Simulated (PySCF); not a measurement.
# C7H8OS: what the fields show

Input file:

```
{"job": {"kind": "nmr", "xc": "PBE0", "basis": "pcSseg-1"}, "charge": 0, "multiplicity": 1}
C      3.400848    -0.448987    -1.214065
C      2.450735    -0.222291    -0.523354
C      1.283991     0.065744     0.284676
C      0.383153     1.082984    -0.398781
S     -0.796935     1.854523     0.810996
O     -0.042788     1.998829     2.057120
C     -1.858534     0.324068     1.094914
C     -2.378715    -0.194412    -0.132611
C     -2.770619    -0.604832    -1.188026
H      4.242096    -0.655212    -1.805365
H      0.744639    -0.868282     0.466293
H      1.603666     0.481996     1.247511
H     -0.211692     0.656426    -1.203027
H      0.974417     1.913367    -0.785625
H     -2.659344     0.658185     1.755996
H     -1.237247    -0.400466     1.620335
H     -3.134668    -0.980149    -2.096898
```

Launched as:

```sh
OMP_NUM_THREADS=1 python probes_run.py task.json out
```

Geometry: GFN2-xTB.

All numbers below come from PySCF, PBE0/pcSseg-1, SCF density, gas phase, non-relativistic.

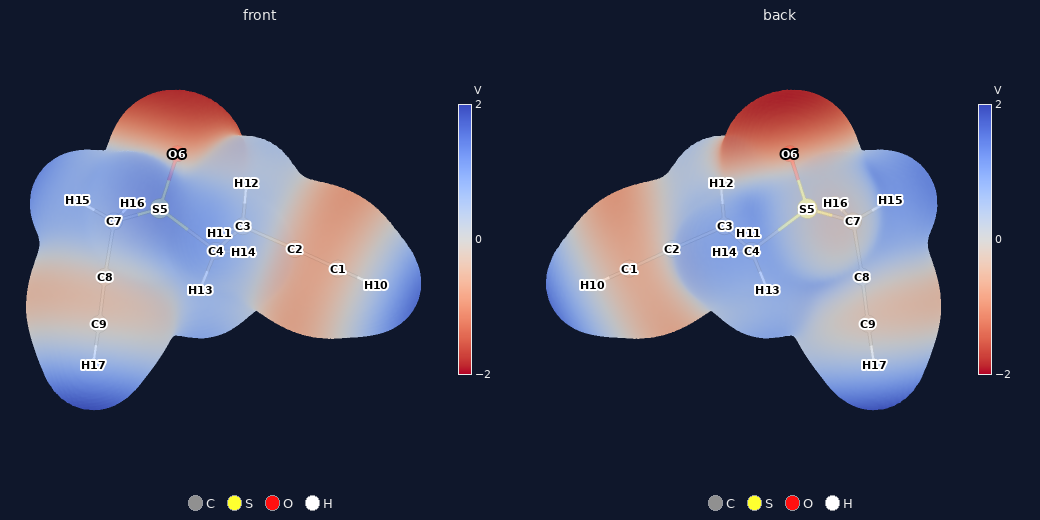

Figure 1. The molecular electrostatic potential painted on the density surface at 0.002 e/bohr³, seen from the front and from behind; the colour scale runs from red (negative) to blue (positive).

Q: Where is the surface potential most negative and most positive?

A: The most negative region (about −1.9 V, or −44 kcal/mol for a unit charge) lies over O6, the most positive (about +1.8 V, or +42 kcal/mol for a unit charge) over H17. O6 is a likely acceptor of a hydrogen bond.

Q: How polar is the molecule by this calculation?

A: Its dipole moment is 3.11 D.

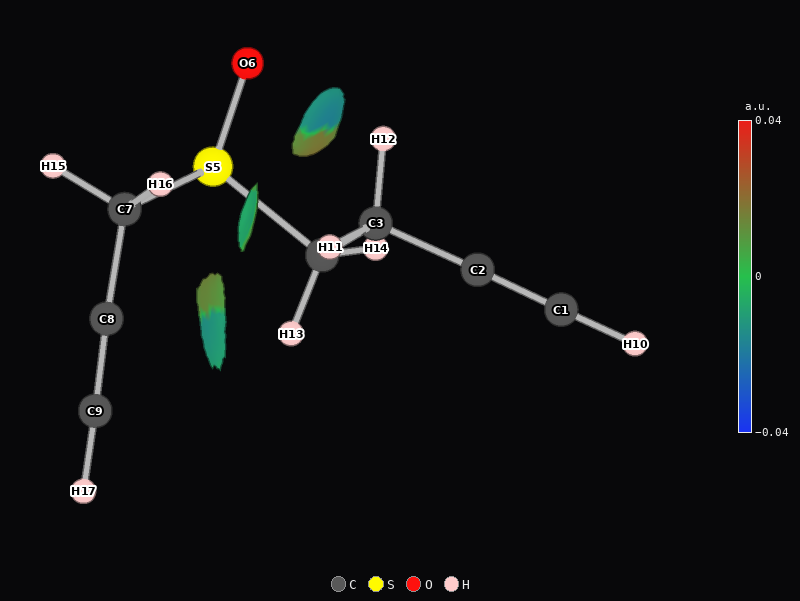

Figure 2. Non-covalent interaction (NCI) plot: the surface where the reduced density gradient is 0.5, for densities under 0.05 a.u., coloured by sign(λ₂)ρ; seen across its widest extent.

Q: Identify the weak interactions.

A: Between H13 and C4 on one side and C8 and C7 on the other: a weak contact, attractive (blue-green) on one side and crowded (olive to red) on the other; between H11 and C3 on one side and H16 and C7 on the other: a weak contact, attractive (blue-green) on one side and crowded (olive to red) on the other; between H12 and C3 on one side and O6 and S5 on the other: a weak contact, attractive (blue-green) on one side and crowded (olive to red) on the other.

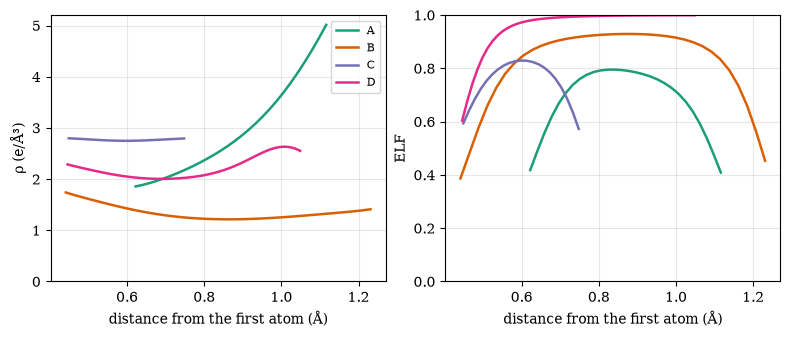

Figure 3. Total electron density and electron localisation function along straight lines between neighbouring atoms. The curves leave out the atomic cores.

Q: Which curve belongs to which contact (C–C, C–H, C–S and S–O)? The first atom named is at distance zero.

A: Curve A: S–O (1.46 Å): the density is about 2.1 e/Å³ at the midpoint; the ELF peaks at about 0.80 between the atoms (a polar covalent bond). Curve B: C–S (1.86 Å): the density is about 1.2 e/Å³ at the midpoint; the ELF peaks at about 0.95 between the atoms (a covalent bond). Curve C: C–C (1.20 Å): the density is about 2.7 e/Å³ at the midpoint; the ELF peaks at about 0.85 between the atoms; a short, multiple covalent bond. Curve D: C–H (1.05 Å): ρ is about 2.1 e/Å³ halfway; the ELF climbs to about 1 towards the hydrogen, as it does in any bond to H; a covalent bond by its length.

Run time: the PBE0/pcSseg-1 NMR shielding run behind this (17 atoms in its input) took 35 s on one thread of Intel Xeon 6975P-C, with a peak memory of 0.89 GiB. The host was shared, so the time is rough.
